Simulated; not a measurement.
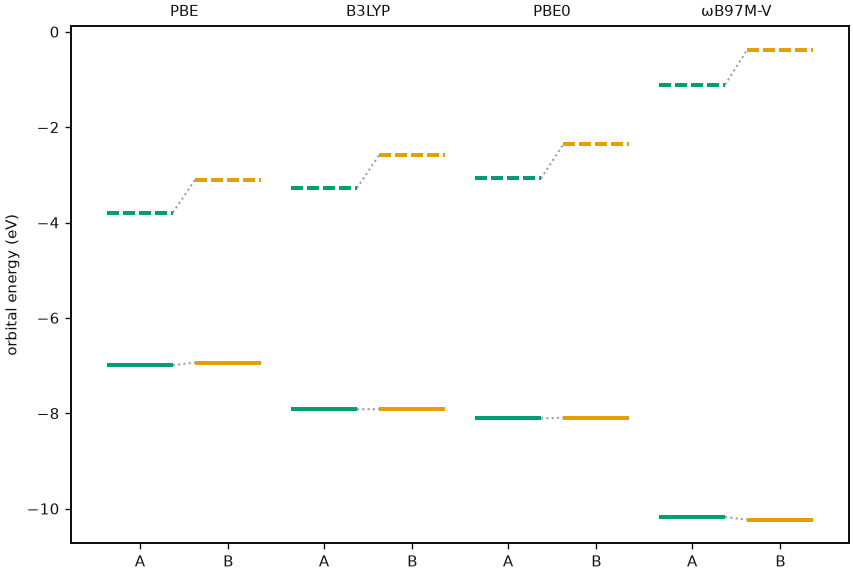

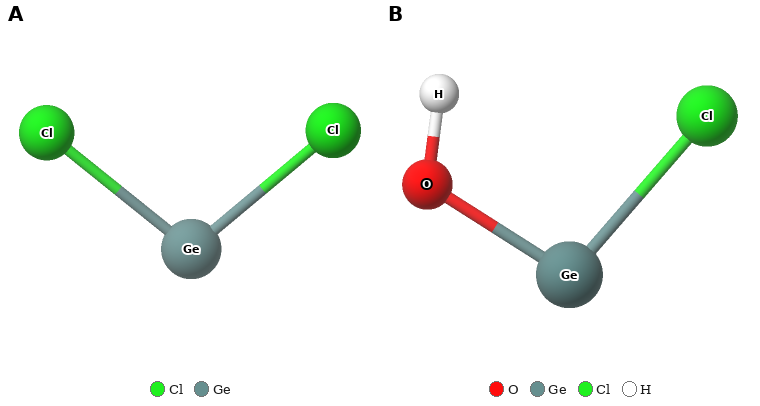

One change: A, GeCl₂ (SMILES [Cl][Ge][Cl]), becomes B, GeHOCl (SMILES [OH][Ge][Cl]). Cl on Ge is replaced by OH. HOMO (solid) and LUMO (dashed) computed in def2-TZVPP at PBE0-D4/def2-TZVP geometries, both minima by their frequencies, gas phase.

### What does the change do to HOMO and LUMO?

PBE: the HOMO rises by 0.06 eV, the LUMO rises by 0.69 eV, and the separation goes from 3.20 to 3.83 eV. B3LYP: the HOMO hardly moves, the LUMO rises by 0.69 eV, and the separation goes from 4.64 to 5.33 eV. PBE0: the HOMO rises by 0.02 eV, the LUMO rises by 0.71 eV, and the separation goes from 5.03 to 5.73 eV. ωB97M-V: the HOMO falls by 0.06 eV, the LUMO rises by 0.73 eV, and the separation goes from 9.07 to 9.86 eV.

### Do the functionals agree on the effect?

They agree on the larger shifts, and differ in sign only where the shift is under 0.1 eV; the HOMO shift lies between −0.06 and 0.06 eV and the LUMO shift between 0.69 and 0.73 eV, while the separations themselves differ by up to 6.0 eV between functionals.
